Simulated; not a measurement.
# Ba on Al(110), longbridge start, 2x2 cell: work function, bands and core levels, part 2 of 4

Aim: how the adsorbate changes the work function, the valence spectrum and the core levels in Ba on Al(110), longbridge start, 2x2 cell. Spin–orbit coupling is left out of the bands throughout.

DFT, PBE, plane-wave PAW, default files, scalar-relativistic.

So far, work function, upper face (eV): step 2 (the clean face) 3.95.

## (3) Relaxation

System of this step: BaAl20. The cell holds 21 atoms: 1 Ba and 20 Al. Its edges and angles: a = 8.080 Å, b = 5.713 Å, c = 22.813 Å, α = 90.0°, β = 90.0°, γ = 90.0°. It derives from Al. How the cell was made: adsorbate; added: Ba; site: longbridge; coverage 0.25 monolayer; cell: 2x2; on one face. Regions: ad, 1 atom (1 Ba); L1, 4 atoms (4 Al); L2, 4 atoms (4 Al); L3, 4 atoms (4 Al); rest, 8 atoms (8 Al). Vacuum lies along c.

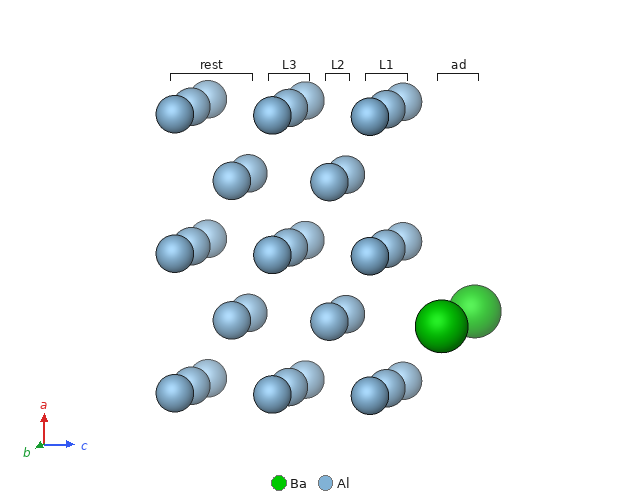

The cell of this step (barium green, aluminium light blue). Some periodic images of atoms are drawn too.

Levels and vacuum steps follow bond lengths, so the atoms are relaxed first. 12 atoms are held to stand for the bulk. A dipole correction cancels the field between unlike faces.

Input file input.yaml:

```yaml
crystal:
  lattice:
    - [8.08, 0.0, 0.0]
    - [0.0, 5.713422792, 0.0]
    - [0.0, 0.0, 22.813422792]
  atoms:
    - { symbol: Ba, position: [0.251920264, 0.0, 0.671246175] }
    - { symbol: Al, position: [0.0, 0.0, 0.579195104] }
    - { symbol: Al, position: [0.5, 0.0, 0.579195104] }
    - { symbol: Al, position: [0.0, 0.5, 0.579195104] }
    - { symbol: Al, position: [0.5, 0.5, 0.579195104] }
    - { symbol: Al, position: [0.25, 0.25, 0.516584784] }
    - { symbol: Al, position: [0.75, 0.25, 0.516584784] }
    - { symbol: Al, position: [0.25, 0.75, 0.516584784] }
    - { symbol: Al, position: [0.75, 0.75, 0.516584784] }
    - { symbol: Al, position: [0.0, 0.0, 0.453974465] }
    - { symbol: Al, position: [0.5, 0.0, 0.453974465] }
    - { symbol: Al, position: [0.0, 0.5, 0.453974465] }
    - { symbol: Al, position: [0.5, 0.5, 0.453974465] }
    - { symbol: Al, position: [0.25, 0.25, 0.391364145] }
    - { symbol: Al, position: [0.75, 0.25, 0.391364145] }
    - { symbol: Al, position: [0.25, 0.75, 0.391364145] }
    - { symbol: Al, position: [0.75, 0.75, 0.391364145] }
    - { symbol: Al, position: [0.0, 0.0, 0.328753825] }
    - { symbol: Al, position: [0.5, 0.0, 0.328753825] }
    - { symbol: Al, position: [0.0, 0.5, 0.328753825] }
    - { symbol: Al, position: [0.5, 0.5, 0.328753825] }
kpoints:
  mp_grid: { grid: [4, 6, 1] }
scf:
  occupations: { method: fermi_dirac, width: 0.05 }
  n_extra_bands: 16
hamiltonian:
  xc: pbe
  pseudopotentials: { kind: paw }
output:
  forces: true
  write_potential: true
  volumetric_format: []
efield:
  axis: 3
  dipole_correction: true
relax:
  f_tol: 0.03
  max_steps: 45
  constraints: [{ sites: [9, 10, 11, 12, 13, 14, 15, 16, 17, 18, 19, 20] }]
```

Started as:

```bash
dft run input.yaml --threads 4 --pin off --max-ram 12288MiB --backend cpu --events-out ev --progress --plain --runs-dir out
```

Numbers of over 12 decimals in the logs are rounded to 6 here.

What it wrote:

```text
[...]
Crystal: 21 atoms, lattice volume = 1053.169 Å³
Basis set: ecut = 420 eV, 20721 PW (Γ), exchange–correlation on 120×80×320 points (8 copies of the dense FFT grid, shifted against one another)
Bands: 51, of which v1, the nominal top of the filled ones, is band 35 counted from 1 (34 counted from 0)
Symmetry: 2 space group operations
[...]
k-points: 12 of 24 (time reversal used)
[...]
SCF iter   1: F=—  HF=-16694.549009 eV  |F-HF|=—  |Δ(HF+E_count)|=         —  Δρ=1.57e-3  dr2=5.48e-1  ethr=1.77e-3  p=0.615 e·Å  D=1.06e-1 V/Å  ΔV_dip=-2.41 eV  dr2_dipole=3.47e-1  V_vac-E_F(+/−)=1.56/3.97 eV  ⟨swp⟩=16.4  Hψ=4997  notcnv=0  defer=4
[...]
SCF iter   6: F=-16694.532438 eV  HF=-16694.532440 eV  |F-HF|=1.58e-6  |Δ(HF+E_count)|=   6.22e-6  Δρ=7.62e-6  dr2=3.07e-6  ethr=3.21e-8  p=0.525 e·Å  D=9.02e-2 V/Å  ΔV_dip=-2.06 eV  dr2_dipole=1.85e-7  V_vac-E_F(+/−)=1.87/3.93 eV  ⟨swp⟩=13.8  Hψ=6023  notcnv=0
WARN: efield: at this solve's end the planar-averaged density reaches 1.57e-5 e/Å³ inside the ramp window [0.9062, 0.0938] (bound 1e-5 e/Å³); the window's nearer edge stands 5.36 Å from this solve's nearest atom along the axis. Its work functions, free energy, forces, stress, dipole, levels and responses can be off, and this figure does not tell by how much. A short vacuum, a low `basis.ecutwfc` or `basis.ecutrho_ratio` and negative occupations (`scf.occupations.method`) can put density there. See the manual's quickstart, § The vacuum guard
SCF 1 converged in 6 iterations: F = -16694.532438 eV  dr2 = 3.07e-6
[...]
relax step   1: F+E_penalty+E_count = -16694.53243808 eV  Δ(F+E_penalty+E_count) = +0.000e0 eV  max|allowed force component| = 1.192e0 eV/Å  Δτ_max = 0.0000 Å  (6 SCF iters, dr2 threshold 2.25e-5 eV, accepted)
[...]
SCF iter   5: F=-16694.904766 eV  HF=-16694.904818 eV  |F-HF|=5.19e-5  |Δ(HF+E_count)|=   6.75e-5  Δρ=4.46e-5  dr2=8.42e-5  ethr=1.27e-7  p=0.531 e·Å  D=9.12e-2 V/Å  ΔV_dip=-2.08 eV  dr2_dipole=1.51e-5  V_vac-E_F(+/−)=1.85/3.93 eV  ⟨swp⟩=15.2  Hψ=6808  notcnv=0
[...]
SCF 2 converged in 5 iterations: F = -16694.904766 eV  dr2 = 8.42e-5
  Residual-converged pass: ⟨swp⟩=1.0  Hψ=660  notcnv=0  max |occ|·‖R‖ = 7.1e-9 eV (tolerance 1.0e-8 eV)  dr2=8.42e-5  dr2_onsite=5.38e-7  max |Δocc| = 3.2e-10
relax step   2: F+E_penalty+E_count = -16694.90476588 eV  Δ(F+E_penalty+E_count) = -3.723e-1 eV  max|allowed force component| = 2.616e-1 eV/Å  Δτ_max = 0.1946 Å  (5 SCF iters, dr2 threshold 8.88e-5 eV, accepted)
SCF iter   1: F=—  HF=-16694.986153 eV  |F-HF|=—  |Δ(HF+E_count)|=         —  Δρ=1.26e-3  dr2=3.43e-2  ethr=2.51e-3  p=0.531 e·Å  D=9.12e-2 V/Å  ΔV_dip=-2.08 eV  dr2_dipole=4.33e-4  V_vac-E_F(+/−)=1.87/3.95 eV  ⟨swp⟩=4.4  Hψ=1718  notcnv=0  defer=4
[...]
SCF iter   6: F=-16694.980266 eV  HF=-16694.980267 eV  |F-HF|=5.71e-7  |Δ(HF+E_count)|=   4.86e-7  Δρ=5.77e-6  dr2=1.43e-6  ethr=6.11e-9  p=0.530 e·Å  D=9.10e-2 V/Å  ΔV_dip=-2.08 eV  dr2_dipole=1.26e-7  V_vac-E_F(+/−)=1.87/3.95 eV  ⟨swp⟩=14.8  Hψ=5595  notcnv=0
[...]
SCF 3 converged in 6 iterations: F = -16694.980266 eV  dr2 = 1.43e-6
relax step   3: F+E_penalty+E_count = -16694.98026605 eV  Δ(F+E_penalty+E_count) = -7.550e-2 eV  max|allowed force component| = 1.464e-1 eV/Å  Δτ_max = 0.0899 Å  (6 SCF iters, dr2 threshold 4.28e-6 eV, accepted)
[...]
relax step   4: F+E_penalty+E_count = -16694.99716806 eV  Δ(F+E_penalty+E_count) = -1.690e-2 eV  max|allowed force component| = 4.463e-2 eV/Å  Δτ_max = 0.0777 Å  (6 SCF iters, dr2 threshold 1.34e-6 eV, accepted)
SCF iter   1: F=—  HF=-16694.999781 eV  |F-HF|=—  |Δ(HF+E_count)|=         —  Δρ=2.95e-4  dr2=2.83e-3  ethr=3.71e-5  p=0.528 e·Å  D=9.07e-2 V/Å  ΔV_dip=-2.07 eV  dr2_dipole=3.42e-6  V_vac-E_F(+/−)=1.90/3.97 eV  ⟨swp⟩=3.0  Hψ=1486  notcnv=0  defer=24
[...]
SCF iter   6: F=-16694.999428 eV  HF=-16694.999428 eV  |F-HF|=3.88e-8  |Δ(HF+E_count)|=   2.54e-8  Δρ=1.02e-6  dr2=6.19e-8  ethr=1.43e-10  p=0.529 e·Å  D=9.09e-2 V/Å  ΔV_dip=-2.07 eV  dr2_dipole=1.52e-8  V_vac-E_F(+/−)=1.89/3.97 eV  ⟨swp⟩=13.3  Hψ=4942  notcnv=0
SCF 5 converged in 6 iterations: F = -16694.999428 eV  dr2 = 6.19e-8
relax step   5: F+E_penalty+E_count = -16694.99942836 eV  Δ(F+E_penalty+E_count) = -2.260e-3 eV  max|allowed force component| = 1.036e-2 eV/Å  Δτ_max = 0.0270 Å  (6 SCF iters, accepted)
NSCF: frozen V_eff on 12 k-points
the band table was solved once a step of the walk had ended and its energy, with any forces and stress, was formed, with the checks that follow a solve (4660 applications of the Hamiltonian). They found nothing against the state; the energy, forces and stress were not computed again (output.eigenvalues in the input reference)
[...]
SCF converged after 6 iterations
Free energy (F): -16694.999428 eV
[...]
Internal energy: -16694.902704 eV  (E = F + TS)
E sigma→0 (E₀):  -16694.951066 eV
Entropy (-TS):   -0.096725 eV (-4.606 meV/atom)
Fermi energy:    1.010284 eV
Dipole field:    D = 0.090948 V/Å  (p = 0.529333 e·Å, saw-weighted, corrected)
Work function:   Φ+ = 1.8926 eV   Φ− = 3.9676 eV
[...]
--- Forces (eV/Å), atoms counted from 1 ---
  atom   1  Ba    -0.00008333     0.00000000     0.00577040
  atom   2  Al    -0.01024859     0.00000000     0.00905926
  atom   3  Al     0.01035916     0.00000000     0.00898179
  atom   4  Al    -0.00087626     0.00000000     0.00643799
  atom   5  Al     0.00089358     0.00000000     0.00637396
  atom   6  Al    -0.00001261    -0.00095817    -0.00362524
  atom   7  Al    -0.00000529     0.00094151    -0.00235960
  atom   8  Al    -0.00001261     0.00095817    -0.00362524
  atom   9  Al    -0.00000529    -0.00094151    -0.00235960
  atom  10  Al    -0.06805664     0.00000000    -0.22332979
  atom  11  Al     0.06805837     0.00000000    -0.22335400
  atom  12  Al     0.30974797     0.00000000     0.07607936
  atom  13  Al    -0.30975733     0.00000000     0.07609699
  atom  14  Al     0.00000395     0.03138044    -0.08899016
  atom  15  Al    -0.00000343    -0.13127925    -0.22826529
  atom  16  Al     0.00000395    -0.03138044    -0.08899016
  atom  17  Al    -0.00000343     0.13127925    -0.22826529
  atom  18  Al    -0.04117309     0.00000000     0.21263969
  atom  19  Al     0.04117289     0.00000000     0.21263296
  atom  20  Al     0.05267919     0.00000000     0.23948488
  atom  21  Al    -0.05268066     0.00000000     0.23948171
  max |Σ_I F_I| component: 1.25e-4 eV/Å
--- Band table (eV; the first three rows and the last of 12) ---
  k-point 0: bands = [... 31 lower, -0.0289, 0.1074, 0.1969, 0.5512, 1.0111, 1.2071, 1.4277, 1.4515, ... 12 higher]
  k-point 1: bands = [... 31 lower, 0.1432, 0.3112, 0.3448, 0.5567, 0.6452, 0.9560, 1.3251, 1.5159, ... 12 higher]
  k-point 2: bands = [... 31 lower, 0.3937, 0.5026, 0.5416, 0.6590, 1.1224, 1.5065, 1.6987, 1.8212, ... 12 higher]
  k-point 11: bands = [... 31 lower, 0.3097, 0.5550, 0.7902, 0.8186, 0.8565, 1.5955, 1.8645, 1.9154, ... 12 higher]
--- Relaxed structure (5 steps of the walk, 5 accepted, 0 SCFs on fresh bases) ---
  F+E_penalty+E_count = -16694.99942836 eV   max|allowed force component| = 1.036e-2 eV/Å
  atoms:
    - { symbol: Ba, position: [0.250002, 0.0, 0.663331] }
    - { symbol: Al, position: [-0.039158, 0.0, 0.573136] }
    - { symbol: Al, position: [0.539156, 0.0, 0.573136] }
    - { symbol: Al, position: [0.012483, 0.500000, 0.583073] }
    - { symbol: Al, position: [0.487514, 0.500000, 0.583075] }
    - { symbol: Al, position: [0.250001, 0.245762, 0.518629] }
    - { symbol: Al, position: [0.749999, 0.267075, 0.513590] }
    - { symbol: Al, position: [0.250001, 0.754238, 0.518629] }
    - { symbol: Al, position: [0.749999, 0.732925, 0.513590] }
    - { symbol: Al, position: [0.0, 0.0, 0.453974] }
    - { symbol: Al, position: [0.500000, 0.0, 0.453974] }
    - { symbol: Al, position: [0.0, 0.500000, 0.453974] }
    - { symbol: Al, position: [0.500000, 0.500000, 0.453974] }
    - { symbol: Al, position: [0.250000, 0.250000, 0.391364145] }
    - { symbol: Al, position: [0.750000, 0.250000, 0.391364145] }
    - { symbol: Al, position: [0.250000, 0.750000, 0.391364145] }
    - { symbol: Al, position: [0.750000, 0.750000, 0.391364145] }
    - { symbol: Al, position: [0.0, 0.0, 0.328754] }
    - { symbol: Al, position: [0.500000, 0.0, 0.328754] }
    - { symbol: Al, position: [0.0, 0.500000, 0.328754] }
    - { symbol: Al, position: [0.500000, 0.500000, 0.328754] }
```

Elapsed: 38 s, on 4 threads of Intel Xeon 6975P-C (Granite Rapids), shared host; peak memory 1.7 GiB; 2.4 min of CPU time.

Step by step:

```tsv
step	energy less that of the first step (eV)	largest force component (eV/Å)
1	0.0000	1.1920
2	-0.3723	0.2616
3	-0.4478	0.1464
4	-0.4647	0.0446
5	-0.4670	0.0104
```

Forces are held to the 2 operations that the run works with; a distortion that breaks them can't arise in this run.

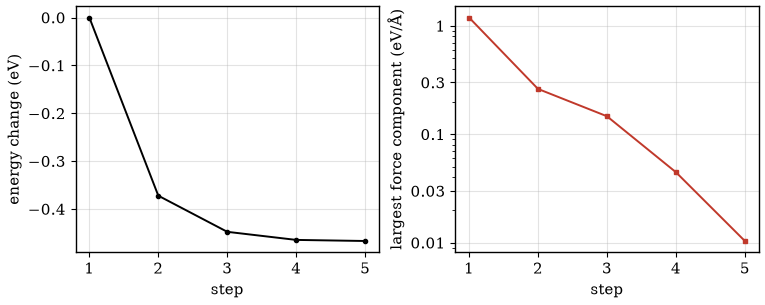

Energy and largest force along the relaxation.

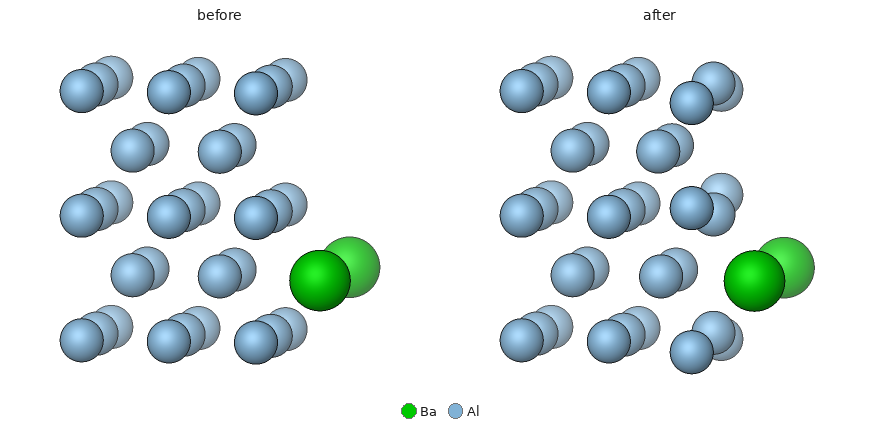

The structure before and after the relaxation, drawn at the same scale.

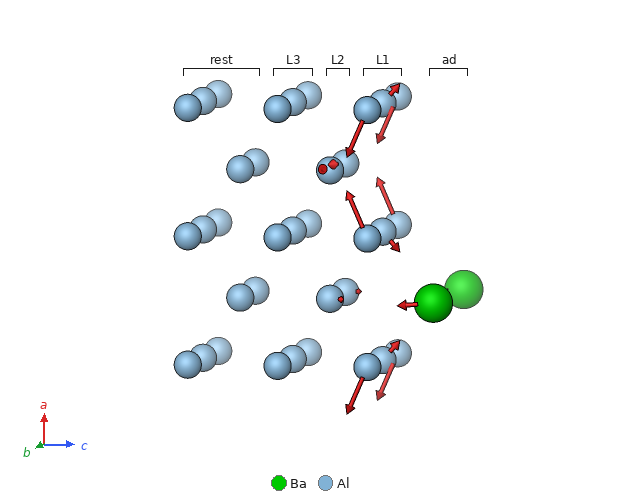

Displacements in the relaxation, exaggerated; the longest in the cell stands for 0.35 Å. Some periodic images of atoms are drawn too.

The atoms that moved most (Å):

```tsv
atom	dx	dy	dz	length
Al2	-0.316	0.000	-0.138	0.345
Al3	0.316	0.000	-0.138	0.345
Ba1	-0.015	0.000	-0.181	0.181
Al5	-0.101	0.000	0.089	0.134
Al4	0.101	0.000	0.088	0.134
Al7	0.000	0.098	-0.068	0.119
Al9	0.000	-0.098	-0.068	0.119
Al8	0.000	0.024	0.047	0.053
```

Numbers from this step:

| Item | Value |
| --- | --- |
| free energy | -16694.9994 eV |
| energy at zero smearing | -16694.9511 eV |
| smearing term TS | 0.09672 eV |
| Fermi energy | 1.010 eV |
| symmetry operations | 2 |
| work function, upper face | 1.893 eV |
| work function, lower face | 3.967 eV |

The relaxation ends 22 meV an atom lower, with a largest force component of 0.010 eV/Å on the free atoms. Between step 2 and this run (21 atoms) the value for the work function, upper face moves from 3.95 eV to 1.89 eV (-52 %).

[end of part 2 of 4]

[Logs are printed without paths, hosts, clocks, repeated set-up lines and the standing remarks that a program may print on its own settings, such as how far it seeks lower states.]

[Hosts, paths, dates, database ids (printed as entryN), source tags and the programs' standing remarks are cut or masked in the printed files.]

[Maps of the electrostatic potential energy from the program leave out the sawtooth potential of an applied field or a dipole correction, so their vacuum need not be flat; work functions include it.]
